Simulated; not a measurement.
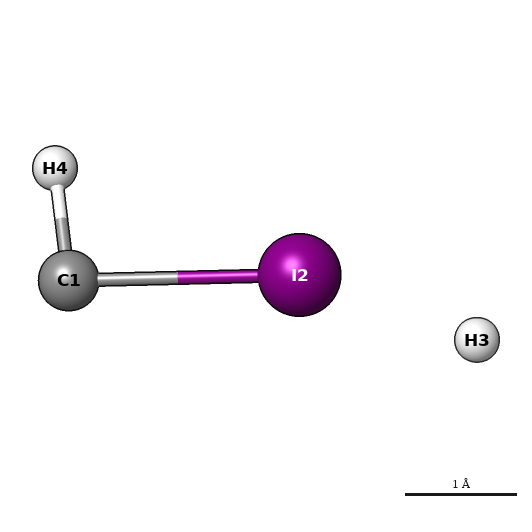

Atoms carry their numbers in the input. Charge −1, singlet. The geometry was computed by an optimisation with PBE-D4/def2-SVPD. No frequency run is at hand to confirm it as a minimum.

> How are the neighbours of atom 1 arranged?

C1 has 2 neighbours (I2 at 2.12, H4 at 1.14 Å); the arrangement is bent.

Time and hardware: the run behind this (4 atoms in its input) took 20 s on 2 threads of AMD EPYC 7571. The host was shared with other jobs. The program was a development build.
